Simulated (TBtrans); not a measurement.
# Eigenchannels: K chain with one Li atom in line

The transmission of a K chain with one Li atom in line is taken apart here into eigenchannels, independent ways through the junction (PBE in SIESTA and TBtrans, SZP basis). They are numbered by size at each energy, so that one number can stand for different waves at different energies. The atoms stand where they were built, without relaxation. Both spins are treated alike.

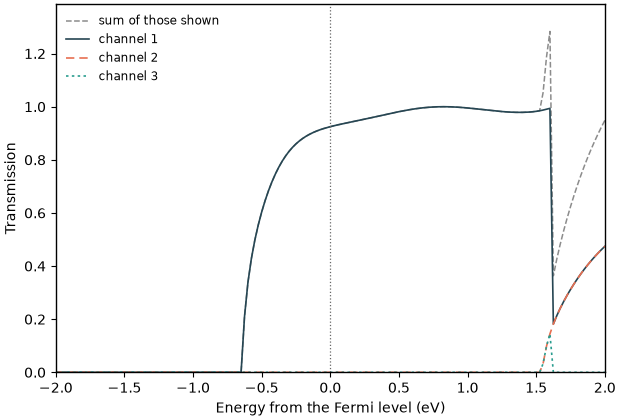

At the Fermi level channel 1, channel 2 and channel 3 pass 0.92, 0.00 and 0.00 of an electron wave for each spin; at low temperature practically all the current takes one of them. In this window channel 2 passes more than a tenth only from 1.60 eV on. The leads are straight, evenly spaced chains, which a free chain of such atoms needn't be.

Unless a measurement is named, the values are calculated.

Run time: 0.64 s on 4 MPI ranks of Arm Neoverse V2, shared host (TBtrans, transmission, PBE, K8Li, 9 atoms, k-mesh 1×1×2, basis SZP, transverse mesh 1×1). The earlier runs whose files it reads are not counted.
